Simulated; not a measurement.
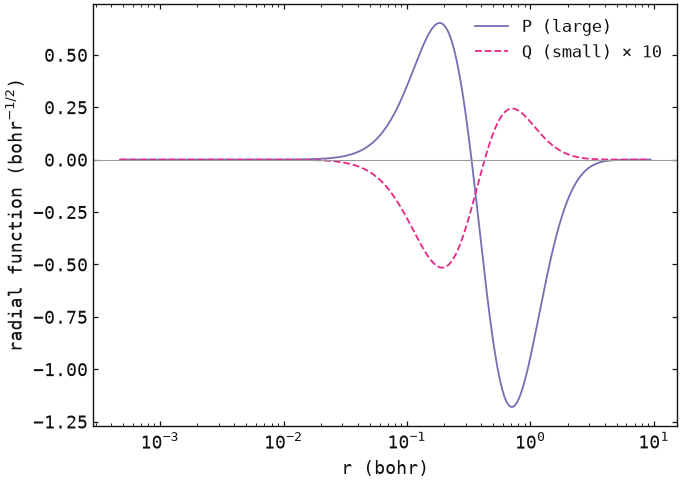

Z = 106.3 with 106 electrons; electrons: [Rn] 5f14 6d4 7s2 (6d3/2: 4). Theory: Dirac Kohn-Sham, LDA (Slater exchange, Perdew-Wang correlation), spin-unpolarised, spherical densities, point nucleus (computed with the in-house radial solver).

The plot shows the large and small radial components of the 5f7/2 spinor.

Q: Describe it and give its main numbers.

Answer: The spinor has κ = −4: the large component has l = 3 and 1 radial node (r = 0.334 bohr), the small one has l = 4. The small component carries 0.078 % of the norm; ⟨r⟩ = 0.869 bohr and the eigenvalue is −30.9 eV.

Time and hardware: the run behind this took 0.35 s of wall time on one thread (processor not recorded).
